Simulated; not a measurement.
**Random wurtzite alloy of AlN and GaN (72 atoms) in motion**

Wanted: a short trajectory of random wurtzite alloy of AlN and GaN (72 atoms) with its pair distributions.

Program: an electronic-structure code. Level of theory: Kohn-Sham DFT, PBE, PAW (set soft_2), plane waves. Results are calculated unless marked as measured.

## (1) The structure

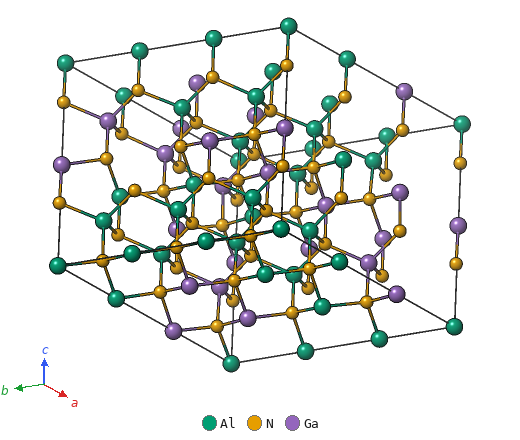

The cell as given, from a free direction (aluminium teal, nitrogen orange, gallium purple). Bonds to atoms that aren't drawn are left out. Some periodic images of atoms are drawn too.

The cell holds 72 atoms: 22 Al, 36 N and 14 Ga. Its edges and angles: a = 9.426 Å, b = 9.426 Å, c = 10.122 Å, α = 90.0°, β = 90.0°, γ = 120.0°. It derives from AlN (wurtzite) and GaN, repeated 3×3×2. Wurtzite AlN, 3 x 3 x 2 conventional cells, 14 of 36 Al sites given to Ga at random (x = 0.389), lattice by Vegard's rule (a = 3.142 Å, c = 5.061 Å); not relaxed, displaced by a Gaussian of 0.02 Å.

As a file:

```xyz
72
Lattice="9.4257 0.0000 0.0000 -4.7129 8.1629 0.0000 0.0000 0.0000 10.1218" Properties=species:S:1:pos:R:3 pbc="T T T"
Al    0.0066    0.0172    0.0108
N    -0.0149    1.8376    0.6105
Al   -0.0002    1.8135    2.5113
N     9.3876    0.0129    3.1255
Ga    0.0060    0.0131    5.0520
N    -0.0258    1.8322    5.6718
Al   -0.0130    1.8282    7.5632
N     0.0060    0.0386    8.1884
Al    7.8342    2.7459    0.0046
N    -1.6152    4.5081    0.6087
Al   -1.5891    4.5274    2.5152
N     7.8377    2.7311    3.1447
Ga   -1.5753    2.7573    5.0249
N    -1.5752    4.5285    5.6790
Al   -1.5954    4.5068    7.5905
N     7.8426    2.7343    8.1909
Al    6.2565    5.4281   10.0948
N    -3.1384    7.2452    0.5894
Al   -3.1610    7.2594    2.5691
N     6.2633    5.4249    3.1304
Ga    6.2400    5.4193    5.0871
N    -3.1375    7.2542    5.6899
Ga   -3.1155    7.2659    7.5820
N    -3.1428    5.4719    8.1689
Al    3.1735    0.0087    0.0057
N     3.1650    1.8181    0.6007
Al    3.1402    1.8535    2.5119
N    -1.5906    8.1533    3.1557
Al   -1.5587    8.1470    5.0818
N     3.1593    1.7905    5.6484
Al    3.1510    1.8122    7.5815
N     3.1270    0.0002    8.2189
Al    1.6066    2.7149   10.1157
N     1.5701    4.5571    0.6207
Al    1.5816    4.5085    2.5211
N     1.5647    2.7496    3.1671
Ga    1.5899    2.7396    5.0829
N     1.5902    4.5892    5.6641
Al    1.6108    4.5679    7.6105
N     1.5816    2.7404    8.1672
Ga   -0.0345    5.4398   10.1102
N    -0.0010    7.2553    0.6566
Al   -0.0135    7.2336    2.5312
N    -0.0141    5.4407    3.1319
Al   -0.0045    5.4329    5.0635
N    -0.0305    7.2505    5.6832
Ga    0.0066    7.2784    7.5792
N     0.0199    5.4668    8.1903
Ga    6.3030    0.0281    0.0182
N     6.2975    1.8380    0.5745
Ga    6.2978    1.8157    2.5135
N     1.5953    8.1477    3.1560
Ga    6.2772    0.0311    5.0876
N     6.2431    1.8435    5.6939
Al    6.3357    1.8003    7.6271
N     6.2848    0.0287    8.2001
Al    4.7055    2.7185   10.1040
N     4.7031    4.5362    0.6304
Al    4.6951    4.5180    2.5217
N     4.7260    2.7150    3.1242
Ga    4.7007    2.7152    5.0286
N     4.7167    4.5565    5.6761
Al    4.6949    4.5294    7.5798
N     4.7032    2.7064    8.2129
Ga    3.1320    5.4405    0.0161
N     3.1449    7.3153    0.6044
Ga    3.1397    7.2360    2.5246
N     3.1607    5.4336    3.1349
Al    3.1700    5.3948    5.0901
N     3.1674    7.2493    5.6295
Ga    3.1326    7.2622    7.5786
N     3.1233    5.4339    8.1986
```

Limits known from the start: The host structure and its lattice constant were typed by rule, without a check against the phase diagram. The Brillouin zone is sampled at Γ only, in a cell whose shortest periodic width is 8 Å.

## (2) Dynamics at 900 K

A Nosé–Hoover thermostat steers the temperature while disturbing the dynamics little. The time step is 1.0 fs.

The input, input.yaml:

```yaml
crystal:
  lattice:
    - [9.4257, 0.0, 0.0]
    - [-4.71285, 8.1629, 0.0]
    - [0.0, 0.0, 10.1218]
  atoms:
    - { symbol: Al, position: [0.00176, 0.00211, 0.00107] }
    - { symbol: "N", position: [0.11097, 0.22511, 0.06032] }
    - { symbol: Al, position: [0.11106, 0.22216, 0.24811] }
    - { symbol: "N", position: [0.99675, 0.00158, 0.30879] }
    [... 62 atom lines left out ...]
    - { symbol: Ga, position: [0.77632, 0.88645, 0.24942] }
    - { symbol: "N", position: [0.66815, 0.66564, 0.30972] }
    - { symbol: Al, position: [0.66676, 0.66089, 0.50288] }
    - { symbol: "N", position: [0.78008, 0.88808, 0.55618] }
    - { symbol: Ga, position: [0.77718, 0.88966, 0.74874] }
    - { symbol: "N", position: [0.6642, 0.66568, 0.80999] }
kpoints:
  mp_grid: { grid: [1, 1, 1] }
hamiltonian:
  xc: pbe
scf:
  occupations: { method: gaussian, width: 0.05 }
output:
  forces: true
md:
  timestep: 1.0
  n_steps: 400
  ensemble: nvt_nose_hoover
  temperature: 900
  initial_velocities: maxwell_boltzmann
  seed: 192
```

Run with:

```sh
dft run input.yaml --threads 4 --pin off --max-ram 8192MiB --backend cpu --events-out ev --progress --plain --runs-dir out
```

Numbers of over 12 decimals in the logs are rounded to 6 here.

What it wrote:

```text
Warning: md: disabling space-group detection — thermal motion breaks the input geometry's symmetry, so no spatial operation reduces the k-mesh or symmetrises the density; time reversal is kept, so that k and −k are solved as one point where they differ and the mesh holds both, and exact exchange and, on two spinor components, a DFT+U term hold to it where the run has them: [...]
Engine: dft, aarch64-unknown-linux-gnu
Pseudopotentials: kind: paw
Pseudopotential: Al, paw, valence charge 3, recommended cutoff 420 eV (normal), Al.paw
Pseudopotential: N, paw, valence charge 5, recommended cutoff 420 eV (normal), N.paw
Pseudopotential: Ga, paw, valence charge 13, recommended cutoff 420 eV (normal), Ga.paw
[... 5 lines on functional and potentials left out ...]
Crystal: 72 atoms, lattice volume = 778.782 Å³
Basis set: ecut = 420 eV, 15249 PW (Γ), exchange–correlation on 128×128×144 points (8 copies of the dense FFT grid, shifted against one another)
Bands: 286, of which v1, the nominal top of the filled ones, is band 214 counted from 1 (213 counted from 0)
Symmetry: 1 space group operations
k-points: 1
[... 7 lines on functional and potentials left out ...]
Initial density: superposition of atomic densities (neutral atoms: chi_scale 0, normalization atom), corrected by the library's trained network
Initial wavefunctions: pseudopotential atomic-orbital guess
Functional: x = pbe(κ = 0.804, μ = 0.219515), c = pbe(β = 0.066725)
SCF iter   1: F=—  HF=-78678.229116 eV  |F-HF|=—  |Δ(HF+E_count)|=         —  Δρ=4.64e-3  dr2=1.82e-1  ethr=1.77e-3  ⟨swp⟩=6.0  Hψ=1234  notcnv=0  defer=9
preconditioner: auto → Resta (q_TF=auto, 2.469 Å⁻¹)  ε∞=4.3  [insulator: Δε(μ)=3.182 eV  Ē_g=15.250 eV  σ=0.050 eV  W_gap=1.00  n_scr=210 (ndim 8)  ℏωp=27.5 eV  f_vac=0.000  D(μ)=0.00/eV (n_scr^D=0)  ε∞_Penn≈4.3]
SCF iter   2: F=—  HF=-78678.186455 eV  |F-HF|=—  |Δ(HF+E_count)|=   4.27e-2  Δρ=1.89e-3  dr2=2.07e-2  ethr=4.25e-5  ⟨swp⟩=2.0  Hψ=541  notcnv=0  defer=50
SCF iter   3: F=—  HF=-78678.186588 eV  |F-HF|=—  |Δ(HF+E_count)|=   1.34e-4  Δρ=8.79e-4  dr2=5.56e-3  ethr=4.84e-6  ⟨swp⟩=1.0  Hψ=221  notcnv=0  defer=50
SCF iter   4: F=—  HF=-78678.187283 eV  |F-HF|=—  |Δ(HF+E_count)|=   6.94e-4  Δρ=2.09e-4  dr2=2.85e-4  ethr=1.30e-6  ⟨swp⟩=3.0  Hψ=435  notcnv=0  defer=50
SCF iter   5: F=—  HF=-78678.187203 eV  |F-HF|=—  |Δ(HF+E_count)|=   7.96e-5  Δρ=9.47e-5  dr2=5.17e-5  ethr=6.65e-8  ⟨swp⟩=2.0  Hψ=434  notcnv=0  defer=50
SCF iter   6: F=—  HF=-78678.185489 eV  |F-HF|=—  |Δ(HF+E_count)|=   1.71e-3  Δρ=2.90e-5  dr2=6.50e-6  ethr=1.21e-8  ⟨swp⟩=2.0  Hψ=500  notcnv=0  defer=65
SCF iter   7: F=—  HF=-78678.185491 eV  |F-HF|=—  |Δ(HF+E_count)|=   2.05e-6  Δρ=1.04e-5  dr2=7.59e-7  ethr=1.52e-9  ⟨swp⟩=2.0  Hψ=429  notcnv=0  defer=65
SCF iter   8: F=-78678.185491 eV  HF=-78678.185491 eV  |F-HF|=1.50e-8  |Δ(HF+E_count)|=   2.55e-7  Δρ=2.31e-6  dr2=4.61e-8  ethr=1.68e-11  ⟨swp⟩=2.0  Hψ=937  notcnv=0
SCF 1 converged in 8 iterations: F = -78678.185491 eV  dr2 = 4.61e-8
  greatest PAW one-centre occupation: 0.996 electrons in one spin orbital (limit 2), on the Ga atom at site 22 (counted from 0), in its partial waves of l = 2
md step     0: t =     0.00 fs  T =   900.0 K  F+E_penalty+E_count = -78678.18549114 eV  E_kin = 8.259714 eV  conserved = -78669.92577721 eV  (8 SCF iters)
[... from here on, the SCF cycles and remarks between the steps are left out ...]
md step     1: t =     1.00 fs  T =   899.6 K  F+E_penalty+E_count = -78678.18166060 eV  E_kin = 8.255794 eV  conserved = -78669.92586685 eV  (8 SCF iters)
md step     2: t =     2.00 fs  T =   883.6 K  F+E_penalty+E_count = -78678.03439333 eV  E_kin = 8.109020 eV  conserved = -78669.92537794 eV  (8 SCF iters)
md step     3: t =     3.00 fs  T =   852.9 K  F+E_penalty+E_count = -78677.75143457 eV  E_kin = 7.827149 eV  conserved = -78669.92432634 eV  (8 SCF iters)
md step     4: t =     4.00 fs  T =   809.3 K  F+E_penalty+E_count = -78677.34947111 eV  E_kin = 7.426861 eV  conserved = -78669.92276832 eV  (8 SCF iters)
md step     5: t =     5.00 fs  T =   755.4 K  F+E_penalty+E_count = -78676.85320594 eV  E_kin = 6.932819 eV  conserved = -78669.92080103 eV  (4 SCF iters)
md step     6: t =     6.00 fs  T =   694.8 K  F+E_penalty+E_count = -78676.29377274 eV  E_kin = 6.376077 eV  conserved = -78669.91856114 eV  (3 SCF iters)
md step     7: t =     7.00 fs  T =   631.1 K  F+E_penalty+E_count = -78675.70653170 eV  E_kin = 5.791867 eV  conserved = -78669.91621912 eV  (3 SCF iters)
md step     8: t =     8.00 fs  T =   568.4 K  F+E_penalty+E_count = -78675.12837141 eV  E_kin = 5.216910 eV  conserved = -78669.91396816 eV  (3 SCF iters)
md step     9: t =     9.00 fs  T =   510.6 K  F+E_penalty+E_count = -78674.59473589 eV  E_kin = 4.686465 eV  conserved = -78669.91199809 eV  (3 SCF iters)
md step    10: t =    10.00 fs  T =   461.1 K  F+E_penalty+E_count = -78674.13669035 eV  E_kin = 4.231436 eV  conserved = -78669.91046617 eV  (7 SCF iters)
md step    11: t =    11.00 fs  T =   422.3 K  F+E_penalty+E_count = -78673.77838649 eV  E_kin = 3.875858 eV  conserved = -78669.90948568 eV  (3 SCF iters)
md step    12: t =    12.00 fs  T =   396.1 K  F+E_penalty+E_count = -78673.53527026 eV  E_kin = 3.635134 eV  conserved = -78669.90911042 eV  (3 SCF iters)
md step    13: t =    13.00 fs  T =   383.0 K  F+E_penalty+E_count = -78673.41325663 eV  E_kin = 3.515229 eV  conserved = -78669.90932567 eV  (3 SCF iters)
md step    14: t =    14.00 fs  T =   382.8 K  F+E_penalty+E_count = -78673.40893413 eV  E_kin = 3.512865 eV  conserved = -78669.91005809 eV  (3 SCF iters)
md step    15: t =    15.00 fs  T =   394.1 K  F+E_penalty+E_count = -78673.51067151 eV  E_kin = 3.616612 eV  conserved = -78669.91119152 eV  (3 SCF iters)
md step    16: t =    16.00 fs  T =   415.0 K  F+E_penalty+E_count = -78673.70036019 eV  E_kin = 3.808597 eV  conserved = -78669.91259206 eV  (3 SCF iters)
md step    17: t =    17.00 fs  T =   443.1 K  F+E_penalty+E_count = -78673.95547305 eV  E_kin = 4.066523 eV  conserved = -78669.91412876 eV  (3 SCF iters)
md step    18: t =    18.00 fs  T =   475.7 K  F+E_penalty+E_count = -78674.25114617 eV  E_kin = 4.365734 eV  conserved = -78669.91568385 eV  (3 SCF iters)
md step    19: t =    19.00 fs  T =   510.1 K  F+E_penalty+E_count = -78674.56208120 eV  E_kin = 4.681093 eV  conserved = -78669.91715788 eV  (2 SCF iters)
md step    20: t =    20.00 fs  T =   543.6 K  F+E_penalty+E_count = -78674.86416644 eV  E_kin = 4.988600 eV  conserved = -78669.91846920 eV  (7 SCF iters)
md step    21: t =    21.00 fs  T =   573.9 K  F+E_penalty+E_count = -78675.13579620 eV  E_kin = 5.266702 eV  conserved = -78669.91955460 eV  (3 SCF iters)
md step    22: t =    22.00 fs  T =   599.0 K  F+E_penalty+E_count = -78675.35891432 eV  E_kin = 5.497341 eV  conserved = -78669.92036803 eV  (3 SCF iters)
md step    23: t =    23.00 fs  T =   617.5 K  F+E_penalty+E_count = -78675.51980268 eV  E_kin = 5.666751 eV  conserved = -78669.92087687 eV  (4 SCF iters)
[...]
md step   393: t =   393.00 fs  T =   913.3 K  F+E_penalty+E_count = -78670.91412152 eV  E_kin = 8.381832 eV  conserved = -78669.90503231 eV  (4 SCF iters)
md step   394: t =   394.00 fs  T =   916.5 K  F+E_penalty+E_count = -78670.92657145 eV  E_kin = 8.411232 eV  conserved = -78669.90462221 eV  (4 SCF iters)
md step   395: t =   395.00 fs  T =   923.5 K  F+E_penalty+E_count = -78670.97445087 eV  E_kin = 8.475722 eV  conserved = -78669.90454413 eV  (3 SCF iters)
md step   396: t =   396.00 fs  T =   934.4 K  F+E_penalty+E_count = -78671.05783094 eV  E_kin = 8.575366 eV  conserved = -78669.90486307 eV  (3 SCF iters)
md step   397: t =   397.00 fs  T =   948.5 K  F+E_penalty+E_count = -78671.17084194 eV  E_kin = 8.704363 eV  conserved = -78669.90554875 eV  (3 SCF iters)
md step   398: t =   398.00 fs  T =   964.5 K  F+E_penalty+E_count = -78671.30213964 eV  E_kin = 8.851507 eV  conserved = -78669.90648051 eV  (3 SCF iters)
md step   399: t =   399.00 fs  T =   980.9 K  F+E_penalty+E_count = -78671.43672766 eV  E_kin = 9.001971 eV  conserved = -78669.90747461 eV  (3 SCF iters)
md step   400: t =   400.00 fs  T =   995.9 K  F+E_penalty+E_count = -78671.55869371 eV  E_kin = 9.139996 eV  conserved = -78669.90833174 eV  (7 SCF iters)
SCF converged after 7 iterations
Free energy (F): -78671.558694 eV
Harris-Foulkes:  -78671.558694 eV  (|F-HF|=2.61e-8)
Internal energy: -78671.558694 eV  (E = F + TS)
E sigma→0 (E₀):  -78671.558694 eV
Fermi energy:    9.828909 eV
--- Per-component energies (eV) ---
  E_band       = 136.047441
  E_kinetic    = 6987.205717
  E_local      = -40353.717428  (includes V_loc(G=0)·N_el)
  E_nonlocal   = 7864.470371
  E_hartree    = 18267.589307
  E_xc         = -4044.360236
  E_vxc        = -4254.300539  (∫ρ·V_xc dr)
  E_paw        = -42783.909295  (= ΣΔE_a)
  E_vpaw       = -6642.795408  (= ΣTr[D̂ρ^β])
  E_aug_tail   = 0.002012  (compensation charges beyond the density's cutoff)
  E_ewald      = -24608.839141
  E_smearing   = -0.000000  (= −TS)
  E_closure    = 0.000000  (closes the sum)
  Σ components = -78671.558694   (vs F -78671.558694, Δ=0.00e0)
--- Forces (eV/Å), atoms counted from 1 ---
  atom   1  Al    -3.34911149     0.65038196    -0.89364747
  atom   2  N      1.38699026     0.35348665     0.61622916
  atom   3  Al    -0.44414390     2.22457658     1.67506266
  atom   4  N     -0.22301863    -1.90633783    -1.02296044
  atom   5  Ga    -0.15367539    -2.25043591     0.08586821
  atom   6  N     -2.26604290     3.36833665    -0.44250343
  atom   7  Al     1.45173904     0.39935753     0.72517402
  atom   8  N     -1.72846341    -2.60827015    -0.58557449
  atom   9  Al    -0.73541666     1.64649013    -0.99690765
  atom  10  N      0.01435927     1.53128596     0.43253189
  atom  11  Al    -0.81016242    -2.40450884    -1.52858135
  atom  12  N      0.55475428    -0.59598047     1.50244970
  atom  13  Ga    -0.25381869    -1.37144963    -0.06764878
  atom  14  N      0.53173920     1.60541945    -0.28744964
[...]
atom  71  Ga    -0.52649669     0.76405438     1.11807525
  atom  72  N      1.29500463     0.34335635    -2.28195843
  max |Σ_I F_I| component: 2.39e-5 eV/Å
--- MD trajectory: 400 steps, t = 0.0 → 400.0 fs ---
  final state: T = 995.9 K   F+E_penalty+E_count = -78671.55869371 eV   E_kin = 9.139996 eV
  conserved energy: peak-to-peak 2.132e-2 eV (2.961e-4 eV/atom) over 400.0 fs
```

It took 22 min on 4 threads of Arm Neoverse V2, shared host; peak memory 1.1 GiB; 82 min of CPU time.

The column dr2 measures how far the density is from self-consistency, as an energy; F and HF (Harris–Foulkes) agree once it is small.

The program notes that it switched symmetry off.

Rows from the run:

```tsv
time (fs)	T (K)	potential (meV/atom)	conserved (meV/atom)
0.0	900	0.0	0.00
27.0	613	38.1	0.08
53.0	586	46.6	0.10
80.0	554	58.3	0.16
107.0	607	58.3	0.16
133.0	690	53.5	0.14
160.0	705	58.4	0.15
187.0	637	74.6	0.20
213.0	647	81.6	0.22
240.0	753	76.9	0.22
267.0	902	67.0	0.18
293.0	843	81.6	0.18
320.0	841	90.1	0.23
347.0	981	80.5	0.19
373.0	873	101.0	0.27
400.0	996	92.0	0.24
```

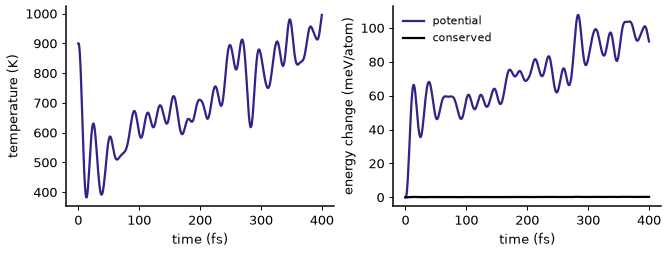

Temperature and energies against time.

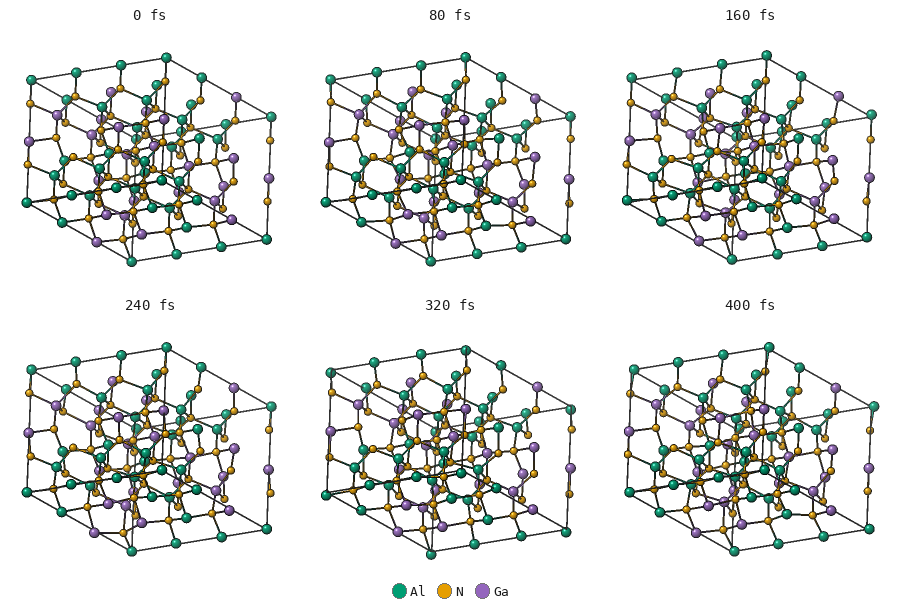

6 frames of the run. Bonds to atoms that aren't drawn are left out.

Mean square displacement from the first frame to the last: Al 0.023 Å², N 0.031 Å², Ga 0.019 Å².

The mean square displacement by time lag:

```tsv
time lag (fs)	Al (Å²)	Ga (Å²)	N (Å²)
1.0	5.7e-5	2.4e-5	1.4e-4
25.0	0.0237	0.0124	0.0411
42.0	0.0379	0.0276	0.0321
67.0	0.0437	0.0483	0.0468
92.0	0.0398	0.0603	0.0475
108.0	0.0380	0.0618	0.0418
133.0	0.0336	0.0577	0.0483
158.0	0.0331	0.0482	0.0412
175.0	0.0345	0.0399	0.0373
200.0	0.0315	0.0304	0.0389
```

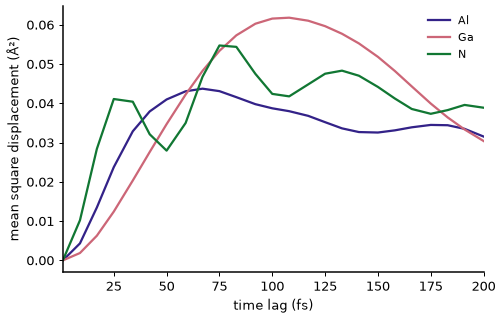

Mean square displacement against time lag.

Over the second half of 400 fs the temperature averages 822 K, rising from about 730 to 899 K (means over the first and last quarter of that half). The conserved energy stays within 0.30 meV/atom, peak to peak. From first frame to last N has the largest mean square displacement, 0.031 Å² at the end; the farthest move is 0.39 Å. Over this window the atoms only vibrate about their places. The run spans 0.40 ps, too short for its means to be equilibrium values.

## (3) Structure statistics late in the run

The g(r) is a mean over the second half; what follows it is taken at the last frame.

Density 4.42 g/cm³, 10.82 Å³ an atom.

Mean of 14 frames. g(r), total and by pair (bins of 0.2 Å):

```tsv
r (Å)	total	N-N	N-Al	N-Ga	Al-Al	Al-Ga	Ga-Ga
1.70	0.27	0.00	0.73	0.23	0.00	0.00	0.00
1.90	3.76	0.00	8.13	6.57	0.00	0.00	0.00
2.10	0.64	0.00	0.71	2.19	0.00	0.00	0.00
2.30	0.01	0.00	0.00	0.06	0.00	0.00	0.00
2.50	0.00	0.00	0.00	0.00	0.00	0.00	0.00
2.70	0.02	0.05	0.01	0.01	0.01	0.00	0.00
2.90	0.73	1.55	0.14	0.12	1.45	0.91	0.88
3.10	3.58	6.24	0.50	0.45	7.42	6.80	7.20
3.30	1.39	2.58	0.29	0.38	2.05	2.32	3.03
3.50	0.77	0.14	1.49	1.43	0.02	0.02	0.10
3.70	1.62	0.01	3.29	3.17	0.00	0.00	0.00
3.90	0.46	0.00	0.86	1.00	0.00	0.00	0.00
4.10	0.11	0.15	0.10	0.07	0.14	0.11	0.12
4.30	0.99	1.04	1.02	0.88	0.92	1.09	0.84
4.50	1.35	1.23	1.38	1.47	1.27	1.48	1.14
4.70	0.86	0.24	1.50	1.56	0.17	0.20	0.16
4.90	0.99	0.22	1.79	1.73	0.17	0.23	0.16
5.10	0.38	0.56	0.19	0.24	0.50	0.66	0.42
5.30	1.05	2.10	0.02	0.02	1.89	2.32	1.69
5.50	1.44	2.55	0.22	0.28	2.60	2.98	2.26
5.70	0.99	0.81	1.25	1.27	0.55	0.75	0.41
5.90	1.42	1.54	1.27	1.24	1.65	1.63	1.70
6.10	0.95	1.27	0.65	0.65	1.19	1.25	1.27
6.30	1.01	0.91	1.06	1.14	1.00	0.89	1.02
6.50	1.16	0.18	2.17	2.13	0.18	0.14	0.15
6.70	0.89	0.12	1.69	1.61	0.07	0.11	0.15
6.90	0.81	0.87	0.74	0.79	0.81	0.96	0.66
7.10	0.90	1.04	0.75	0.73	1.05	1.14	0.94
```

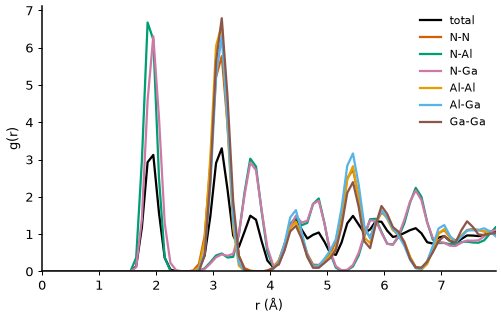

Pair distribution functions, lightly smoothed.

Bonds by pair of elements; cutoffs follow the first minimum of g(r), held within bounds set by covalent radii, and pairs that aren't listed don't count as bonded:

```tsv
pair A-B	cutoff (Å)	bonds	mean length (Å)	spread (Å)	shortest (Å)	B about A	A about B
N-Al	2.43	88	1.90	0.072	1.75	2.44	4
N-Ga	2.52	56	1.96	0.082	1.78	1.56	4
```

How many atoms have how many bonded neighbours:

```tsv
element	mean	4
Al	4	22
Ga	4	14
N	4	36
```

Bond angles (no mean is given where the spread exceeds 20°):

```tsv
angle	count	mean (°)	spread (°)
N-Al-N	132	109	5.6
Al-N-Ga	98	110	5
N-Ga-N	84	109	5.1
Al-N-Al	83	110	5.8
Ga-N-Ga	35	106	5.4
```

Rings of the network by King's shortest-path rule, up to 12 atoms, one path for each pair of neighbours; H, halogens, alkali and alkaline-earth atoms are left out, and the last column divides by all other atoms, bonded or not:

```tsv
ring size (atoms)	rings	per network atom
6	142	1.97
```

For some of the pairs, g(r) has its first main peak near 3.13 Å (N-N), 1.89 Å (N-Al), 1.95 Å (N-Ga), 3.09 Å (Al-Al), 3.14 Å (Al-Ga) and 3.15 Å (Ga-Ga). By these cutoffs all Al atoms have 4, all Ga atoms have 4 and all N atoms have 4 bonded neighbours. The N-Al-N angle averages 109° with a spread of 6°. All rings counted have 6 atoms.

(Continued in part 2 of 2.)

[Logs are printed without paths, hosts, clocks, repeated set-up lines and the standing remarks that a program may print on its own settings, such as how far it seeks lower states.]

[Hosts, paths, dates, database ids (printed as entryN), source tags and the programs' standing remarks are cut or masked in the printed files.]
